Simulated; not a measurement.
# Geometry relaxation of CH₅BFN

CH₅BFN, computed with UKS PBE0-D4/6-31G*.

The input holds or restrains some coordinates. It belongs to a series of runs on one base structure; here: pulled along the bonds that form and break, towards end A. Figures and captions count atoms from 1; the log counts them from 0 in places.

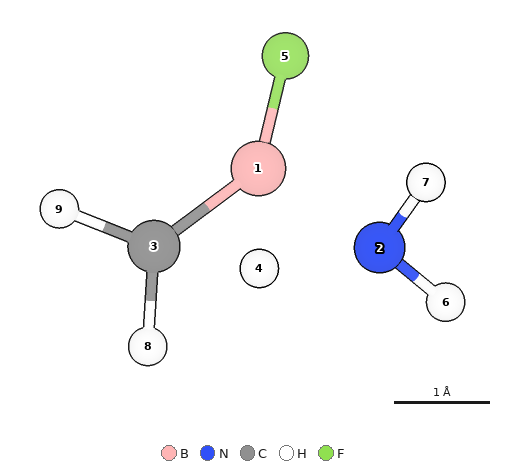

Fig. 1: The starting structure (ball-and-stick view, seen at a tilt; atoms are numbered from 1 in the order of the input). Bond lengths as drawn: B–C 1.48 Å, B–F 1.31 Å, C–H 1.08 Å and H–N 1.01 Å.

## The input
```yaml
crystal:
  periodic: [false, false, false]
  atoms:
    - { symbol: B, position_ang: [-0.3345, 0.538, 0.5837] }
    - { symbol: "N", position_ang: [1.2404, -0.0052, -0.1023] }
    - { symbol: C, position_ang: [-1.1382, -0.2805, -0.3586] }
    - { symbol: H, position_ang: [0.1725, -0.7512, -0.4666] }
    - { symbol: F, position_ang: [-0.3232, 1.0321, 1.7955] }
    - { symbol: H, position_ang: [1.836, 0.6544, -0.5926] }
    - { symbol: H, position_ang: [1.7882, -0.4367, 0.6311] }
    - { symbol: H, position_ang: [-1.1533, -0.0323, -1.411] }
    - { symbol: H, position_ang: [-2.088, -0.7186, -0.0793] }
magnetization:
  spin_polarized: true
basis:
  gaussian: { orbitals: "6-31G*" }
hamiltonian:
  xc: pbe0
  dispersion: d4
relax:
  f_tol: 0.15
  max_steps: 25
  restrain:
    - { distance: [3, 1], at: 2.32, k: 30.0 }
    - { distance: [0, 1], at: 1.55, k: 30.0 }
    - { distance: [3, 2], at: 1.07, k: 30.0 }
```

Hardware: 2 threads of AMD EPYC (Zen 5), 16 GiB of memory available, shared host.

Launch command:
```bash
dft run input.yaml --threads 2 --pin off --max-ram 3072MiB --backend cpu --events-out ev --progress --plain --runs-dir out
```

## The program's output
```
The last accepted step is kept in [file] (removed where the run ends without a failure and the disk answers)
Engine: dft, x86_64-unknown-linux-gnu
Functional definition: PBE0
  parameter a = 0.25
  parameter kappa = 0.804
  parameter beta = 0.06672455060314922
  exchange = (1 - a)*pbe_x(kappa = kappa, mu = beta*pi^2/3) + a*exact_x
  correlation = pbe_c(beta = beta)
793 factors; integrals over basis functions are off by at most 5.0e-4 eV
mean field evaluation 1: about -5987.2119 eV, gradient 4.1e1 eV
mean field evaluation 2: about -5982.5132 eV, gradient 5.0e1 eV
mean field evaluation 4: about -5994.0944 eV, gradient 2.1e0 eV
mean field evaluation 8: about -5994.1261 eV, gradient 2.4e-2 eV
mean field -5994.12610494 eV, -220.2800713920 hartree, gradient 1.5e-5 eV, S^2 0.000000; 0 other end points of the search recorded, 0 dependent functions left out
the calculation of the forces begins
reference -5994.12612025 eV, -220.2800719544 hartree; 16, 16 occupied and 54, 54 virtual orbitals, 793 factors
relax step   1: F+E_penalty+E_count = -5994.22913127 eV  Δ(F+E_penalty+E_count) = +0.000e0 eV  max|allowed force component| = 2.544e0 eV/Å  E_restraint = 16.58904284 eV  max|allowed force component, restraints' pulls added| = 3.316e1 eV/Å  Δτ_max = 0.0000 Å  (28 SCF iters, accepted)
  distance H 3 - N 1 = 1.3526 Å
  distance B 0 - N 1 = 1.8017 Å
  distance H 3 - C 2 = 1.3968 Å
these checks for a lower state are left out or cut short: starts, cluster_reference, orbital_swaps, neighbouring_geometries, increment
793 factors; integrals over basis functions are off by at most 4.4e-4 eV
mean field evaluation 16: about -5994.1002 eV, gradient 8.4e0 eV
mean field -5994.82140442 eV, -220.3056231764 hartree, gradient 5.8e-5 eV, S^2 0.000000; 0 other end points of the search recorded, 0 dependent functions left out
[... from here on the field's lines of each further geometry are left out, up to the last ...]
relax step   2: F+E_penalty+E_count = -5994.92022747 eV  Δ(F+E_penalty+E_count) = -6.911e-1 eV  max|allowed force component| = 4.106e0 eV/Å  E_restraint = 7.56017352 eV  max|allowed force component, restraints' pulls added| = 2.264e1 eV/Å  Δτ_max = 0.1949 Å  (31 SCF iters, accepted)
relax step   3: F+E_penalty+E_count = -5995.78839158 eV  Δ(F+E_penalty+E_count) = -8.682e-1 eV  max|allowed force component| = 3.811e0 eV/Å  E_restraint = 2.16384925 eV  max|allowed force component, restraints' pulls added| = 1.085e1 eV/Å  Δτ_max = 0.1949 Å  (31 SCF iters, accepted)
relax step   4: F+E_penalty+E_count = -5996.57817214 eV  Δ(F+E_penalty+E_count) = -7.898e-1 eV  max|allowed force component| = 1.837e0 eV/Å  E_restraint = 0.09449878 eV  max|allowed force component, restraints' pulls added| = 2.365e0 eV/Å  Δτ_max = 0.1949 Å  (30 SCF iters, accepted)
relax step   5: F+E_penalty+E_count = -5997.04477850 eV  Δ(F+E_penalty+E_count) = -4.666e-1 eV  max|allowed force component| = 1.472e0 eV/Å  E_restraint = 0.09895144 eV  max|allowed force component, restraints' pulls added| = 6.231e-1 eV/Å  Δτ_max = 0.1973 Å  (28 SCF iters, accepted)
relax step   6: F+E_penalty+E_count = -5997.28399826 eV  Δ(F+E_penalty+E_count) = -2.392e-1 eV  max|allowed force component| = 1.922e0 eV/Å  E_restraint = 0.11884312 eV  max|allowed force component, restraints' pulls added| = 8.812e-1 eV/Å  Δτ_max = 0.1949 Å  (29 SCF iters, accepted)
relax step   7: F+E_penalty+E_count = -5997.47574685 eV  Δ(F+E_penalty+E_count) = -1.917e-1 eV  max|allowed force component| = 2.127e0 eV/Å  E_restraint = 0.10070320 eV  max|allowed force component, restraints' pulls added| = 1.084e0 eV/Å  Δτ_max = 0.1968 Å  (29 SCF iters, accepted)
relax step   8: F+E_penalty+E_count = -5997.69068326 eV  Δ(F+E_penalty+E_count) = -2.149e-1 eV  max|allowed force component| = 2.451e0 eV/Å  E_restraint = 0.11002718 eV  max|allowed force component, restraints' pulls added| = 7.236e-1 eV/Å  Δτ_max = 0.2000 Å  (28 SCF iters, accepted)
relax step   9: F+E_penalty+E_count = -5997.81406088 eV  Δ(F+E_penalty+E_count) = -1.234e-1 eV  max|allowed force component| = 2.379e0 eV/Å  E_restraint = 0.11110862 eV  max|allowed force component, restraints' pulls added| = 4.310e-1 eV/Å  Δτ_max = 0.2000 Å  (27 SCF iters, accepted)
relax step  10: F+E_penalty+E_count = -5997.89703455 eV  Δ(F+E_penalty+E_count) = -8.297e-2 eV  max|allowed force component| = 2.260e0 eV/Å  E_restraint = 0.11317501 eV  max|allowed force component, restraints' pulls added| = 1.672e-1 eV/Å  Δτ_max = 0.2000 Å  (28 SCF iters, accepted)
the calculation of the forces begins
reference -5997.82830155 eV, -220.4161246080 hartree; 16, 16 occupied and 54, 54 virtual orbitals, 793 factors
relax step  11: F+E_penalty+E_count = -5997.92601912 eV  Δ(F+E_penalty+E_count) = -2.898e-2 eV  max|allowed force component| = 2.340e0 eV/Å  E_restraint = 0.11370369 eV  max|allowed force component, restraints' pulls added| = 1.036e-1 eV/Å  Δτ_max = 0.1989 Å  (27 SCF iters, accepted)
  distance H 3 - N 1 = 2.3500 Å
  distance B 0 - N 1 = 1.4694 Å
  distance H 3 - C 2 = 1.0834 Å
793 factors; integrals over basis functions are off by at most 4.1e-4 eV
mean field evaluation 96: about -5997.8283 eV, gradient 2.7e-3 eV
```

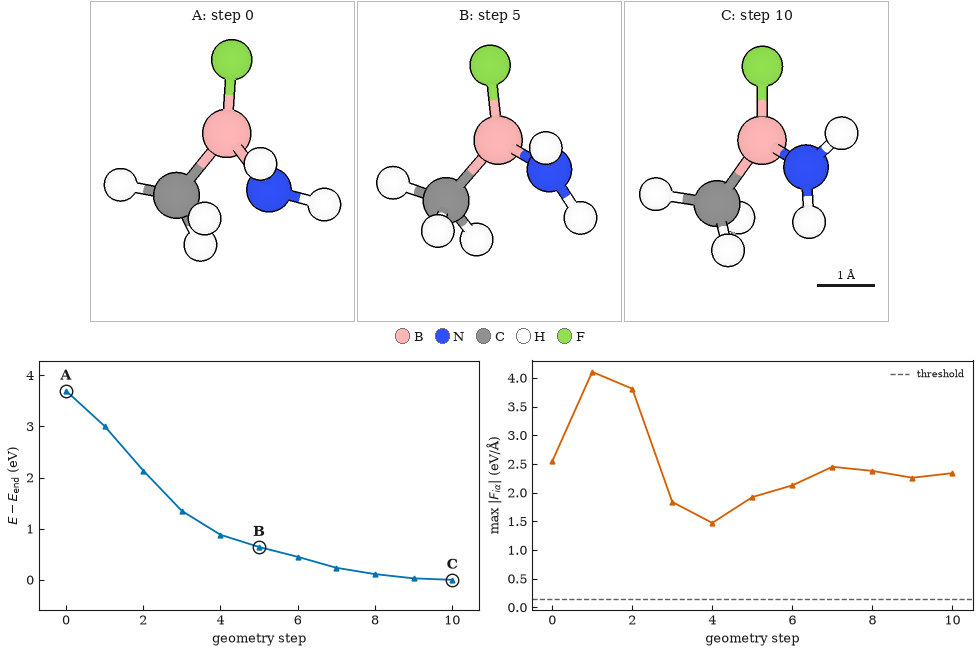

Fig. 2: Frames of the restrained relaxation (ball-and-stick view, seen at a tilt) above the curves, on which the letters mark them (the first geometry is step 0 here and step 1 in the log).

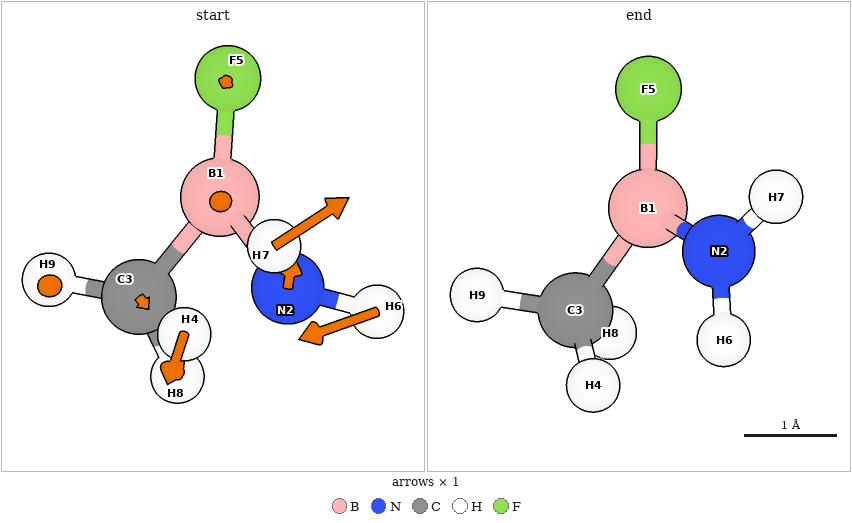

Fig. 3: Before (left) and after (right) the restrained relaxation, at one scale (ball-and-stick view, seen at a tilt). The orange arrows give the displacements, at true length. After 10 geometry steps the energy has fallen by 3.697 eV. Largest force component: 2.5 eV/Å at the start, 2.3 eV/Å at the end. The largest move after the best rigid fit is that of H6, 1.04 Å. By element the largest moves are H 1.04 Å, N 0.43 Å, B 0.33 Å, C 0.19 Å, F 0.16 Å. Among the contacts that change: B1–N2 1.802 → 1.469 Å, C3–H4 1.397 → 1.083 Å, B1–C3 1.485 → 1.556 Å, B1–F5 1.309 → 1.337 Å. New bonds form: C3–H4 (1.40 → 1.08 Å). Among the angles that change: N2–B1–C3 93.7° → 114.0°, C3–B1–F5 143.2° → 127.2°, B1–N2–H7 109.0° → 122.7°. (Atoms are counted from 1 in the order of the input.)

```
mean field -5997.82828627 eV, -220.4161240463 hartree, gradient 2.0e-5 eV, S^2 0.000000; 1 other end points of the search recorded, 0 dependent functions left out
the calculation of the forces begins
reference -5997.82830155 eV, -220.4161246080 hartree; 16, 16 occupied and 54, 54 virtual orbitals, 793 factors
Total energy: -5997.92603441 eV, -220.4197162243 hartree
Atom 0 at    -0.063039     0.342059     0.560875 Å, force     2.339706    -0.464373    -0.344691 eV/Å
Atom 1 at     1.357389     0.082677     0.288576 Å, force    -1.702707     0.812211     0.922389 eV/Å
Atom 2 at    -1.031217    -0.256844    -0.499575 Å, force    -0.272758     0.134408     0.134490 eV/Å
Atom 3 at    -0.317011    -0.809445    -1.098131 Å, force    -0.381129    -0.466731    -0.723580 eV/Å
Atom 4 at    -0.393707     1.008712     1.671707 Å, force    -0.000399     0.041669    -0.070181 eV/Å
Atom 5 at     1.678106    -0.396753    -0.536423 Å, force    -0.046117     0.032187     0.005451 eV/Å
Atom 6 at     2.101226     0.479884     0.846089 Å, force    -0.053423    -0.080130    -0.001544 eV/Å
Atom 7 at    -1.538109     0.488021    -1.126233 Å, force     0.068449    -0.033451     0.053321 eV/Å
Atom 8 at    -1.793738    -0.938310    -0.106986 Å, force     0.048377     0.024212     0.024345 eV/Å
Dipole moment:     0.281309    -0.111301    -0.255296 e Å
```

## Trajectory as extended XYZ (Å, eV, eV/Å), 11 frames, from step=1 to step=11
```
9
Properties=species:S:1:pos:R:3:forces:R:3 step=1 energy=-5994.22913
B    -0.3345    0.5380    0.5837    2.5439  -1.3291  -1.4806
N     1.2404   -0.0052   -0.1023   -1.1661   1.3800   1.0336
C    -1.1382   -0.2805   -0.3586   -0.3099  -0.2668   0.3515
H     0.1725   -0.7512   -0.4666   -1.0519  -0.0873   0.0599
F    -0.3232    1.0321    1.7955   -0.2000   0.1356   0.1514
H     1.8360    0.6544   -0.5926    0.1064   0.1487  -0.0905
H     1.7882   -0.4367    0.6311    0.1784  -0.1514   0.1914
H    -1.1533   -0.0323   -1.4110    0.2277   0.2333  -0.3915
H    -2.0880   -0.7186   -0.0793   -0.3284  -0.0629   0.1748
9
Properties=species:S:1:pos:R:3:forces:R:3 step=2 energy=-5994.92023
B    -0.2752    0.5143    0.5655    4.1057  -0.4044  -0.5864
N     1.2865    0.0950   -0.0347   -2.8673   0.4826   1.2074
C    -1.1155   -0.2969   -0.3611    0.0810  -0.8785  -0.5560
H    -0.0004   -0.8316   -0.5069   -2.4033  -0.5166   0.4325
F    -0.3216    1.0296    1.7847   -0.4605  -0.1300  -0.4900
H     1.8576    0.6717   -0.5966    0.8094   1.0135  -0.2804
H     1.8045   -0.4359    0.6401    0.5258   0.0438   0.3853
H    -1.1498   -0.0306   -1.4134   -0.0482   0.6071  -0.2253
H    -2.0862   -0.7155   -0.0776    0.2576  -0.2174   0.1129
9
Properties=species:S:1:pos:R:3:forces:R:3 step=3 energy=-5995.78839
B    -0.1926    0.5048    0.5489    3.8115  -0.3260  -0.4110
N     1.3268    0.1894    0.0392   -3.4503   0.4677   1.6280
C    -1.0941   -0.3196   -0.3727   -0.4656   0.0484  -0.3240
H    -0.1703   -0.9204   -0.5426   -1.2721  -1.4087   0.3464
F    -0.3273    1.0274    1.7739   -0.3702  -0.3463  -0.8879
H     1.8742    0.6918   -0.6022    0.7665   0.8238  -0.5678
H     1.8150   -0.4355    0.6479    0.6432   0.0817   0.3233
H    -1.1544   -0.0186   -1.4157   -0.2208   0.8203  -0.1962
H    -2.0774   -0.7194   -0.0767    0.5578  -0.1609   0.0892
9
Properties=species:S:1:pos:R:3:forces:R:3 step=4 energy=-5996.57817
B    -0.1019    0.4912    0.5334    1.8370  -0.4850  -0.2754
N     1.3513    0.2865    0.1341   -1.1572   0.8028   0.5607
C    -1.0861   -0.3276   -0.3877    0.1047   0.6331  -0.1902
H    -0.3060   -1.0568   -0.5732   -0.4628  -1.2963   0.1139
F    -0.3401    1.0186    1.7475   -0.1986  -0.3889  -0.7737
H     1.8804    0.7092   -0.6268   -0.4497  -0.4080   0.4151
H     1.8336   -0.4304    0.6634    0.2862   0.4659  -0.0728
H    -1.1718    0.0264   -1.4200   -0.2006   0.6012   0.0366
H    -2.0595   -0.7172   -0.0709    0.2409   0.0752   0.1859
9
Properties=species:S:1:pos:R:3:forces:R:3 step=5 energy=-5997.04478
B    -0.0747    0.4104    0.5476    1.4717   0.3301  -0.3524
N     1.3592    0.3123    0.1657   -0.9190   0.4391   1.1236
C    -1.0477   -0.3310   -0.4117   -0.1471   0.3397  -0.4443
H    -0.3475   -1.1521   -0.5726   -0.6578  -0.7238  -0.3911
F    -0.4056    0.9636    1.7242    0.1331  -0.5044  -0.2867
H     1.7597    0.5847   -0.7210   -0.2546  -0.4903   0.0490
H     1.9395   -0.2896    0.7410    0.2282   0.6231  -0.1057
H    -1.1472    0.1573   -1.4010    0.0327  -0.0876   0.3340
H    -2.0358   -0.6556   -0.0722    0.1129   0.0740   0.0737
9
Properties=species:S:1:pos:R:3:forces:R:3 step=6 energy=-5997.28400
B    -0.0756    0.4067    0.5360    1.9224  -0.1319  -0.0961
N     1.3582    0.2987    0.1715   -0.8644   0.4174   0.9243
C    -1.0462   -0.3159   -0.4329   -0.2363   0.5221  -0.5340
H    -0.3637   -1.1441   -0.6039   -0.5718  -0.7598  -0.4579
F    -0.4089    0.8802    1.7427    0.1393  -0.2780  -0.1216
H     1.7092    0.4418   -0.7752   -0.2436  -0.5752   0.5255
H     2.0126   -0.1337    0.8324   -0.1960   0.8812  -0.4857
H    -1.1595    0.2008   -1.4029   -0.0415  -0.1590   0.2181
H    -2.0263   -0.6345   -0.0677    0.0920   0.0831   0.0274
9
Properties=species:S:1:pos:R:3:forces:R:3 step=7 energy=-5997.47575
B    -0.0740    0.3673    0.5522    2.1270   0.0800  -0.4655
N     1.3502    0.2652    0.1704   -0.6887   0.2304   1.7136
C    -1.0508   -0.2959   -0.4560   -0.1804   0.4650  -0.1664
H    -0.3761   -1.1232   -0.6346   -0.5403  -0.9429  -0.5445
F    -0.3956    0.8194    1.7675    0.0963  -0.2469   0.0151
H     1.6644    0.3042   -0.7945   -0.0653  -0.4291   0.4412
H     2.0744    0.0454    0.8859   -0.7441   0.8242  -1.0839
H    -1.1670    0.2285   -1.4136   -0.0589   0.0142   0.1163
H    -2.0256   -0.6108   -0.0773    0.0543   0.0051  -0.0258
9
Properties=species:S:1:pos:R:3:forces:R:3 step=8 energy=-5997.69068
B    -0.0793    0.3518    0.5789    2.4505  -0.2023  -0.7824
N     1.3368    0.2354    0.1880   -0.9064   0.4746   1.6477
C    -1.0362   -0.2896   -0.4638   -0.3111   0.4223  -0.1867
H    -0.3705   -1.1009   -0.7346   -0.5196  -0.7905  -0.4404
F    -0.3883    0.8115    1.7901   -0.0217  -0.0785   0.0996
H     1.6333    0.1081   -0.7704   -0.0782  -0.2309   0.2659
H     2.0977    0.2225    0.8811   -0.5746   0.4167  -0.7236
H    -1.1918    0.2977   -1.3786   -0.0681   0.0764   0.1503
H    -2.0017   -0.6366   -0.0909    0.0293  -0.0879  -0.0304
9
Properties=species:S:1:pos:R:3:forces:R:3 step=9 energy=-5997.81406
B    -0.0731    0.3408    0.5831    2.3785  -0.2184  -0.5728
N     1.3452    0.2163    0.2119   -1.3866   0.4473   1.1245
C    -1.0367   -0.2737   -0.4756   -0.1487   0.3079  -0.0561
H    -0.3534   -1.0428   -0.8180   -0.4804  -0.7451  -0.5506
F    -0.3924    0.8163    1.7879   -0.0136   0.0291   0.0184
H     1.6176   -0.0838   -0.7162    0.0140  -0.0028   0.3387
H     2.1163    0.3582    0.8640   -0.3611   0.1507  -0.4310
H    -1.2538    0.3671   -1.3393   -0.0583   0.0655   0.1413
H    -1.9698   -0.6984   -0.0981    0.0561  -0.0342  -0.0124
9
Properties=species:S:1:pos:R:3:forces:R:3 step=10 energy=-5997.89703
B    -0.0660    0.3294    0.5774    2.2598  -0.3115  -0.4759
N     1.3554    0.1530    0.2503   -1.6733   0.5500   0.9440
C    -1.0316   -0.2722   -0.4916   -0.1610   0.3333   0.1932
H    -0.3277   -0.9513   -0.9592   -0.4725  -0.5891  -0.6974
F    -0.4053    0.8969    1.7377    0.0158   0.0647  -0.0180
H     1.6397   -0.2605   -0.6252    0.0451   0.0608   0.1478
H     2.1192    0.4556    0.8433   -0.1672  -0.0016  -0.1506
H    -1.3823    0.4568   -1.2353    0.0490  -0.0806   0.0828
H    -1.9016   -0.8077   -0.0975    0.1043  -0.0260  -0.0260
9
Properties=species:S:1:pos:R:3:forces:R:3 step=11 energy=-5997.92602
B    -0.0630    0.3421    0.5609    2.3397  -0.4644  -0.3447
N     1.3574    0.0827    0.2886   -1.7027   0.8122   0.9224
C    -1.0312   -0.2568   -0.4996   -0.2728   0.1344   0.1345
H    -0.3170   -0.8094   -1.0981   -0.3811  -0.4667  -0.7236
F    -0.3937    1.0087    1.6717   -0.0004   0.0417  -0.0702
H     1.6781   -0.3968   -0.5364   -0.0461   0.0322   0.0055
H     2.1012    0.4799    0.8461   -0.0534  -0.0801  -0.0015
H    -1.5381    0.4880   -1.1262    0.0684  -0.0335   0.0533
H    -1.7937   -0.9383   -0.1070    0.0484   0.0242   0.0243
```

## Key numbers

| quantity | value |
| --- | --- |
| outcome | converged under the restraints of the input |
| total energy | −5997.9260 eV |
| mean-field energy | −5997.8283 eV |
| largest force (length of the vector) at the end, held atoms and coordinates included | 2.410 eV/Å |
| wall time | 10 s (CPU time 19 s) |
| peak memory | 0.2 GiB |
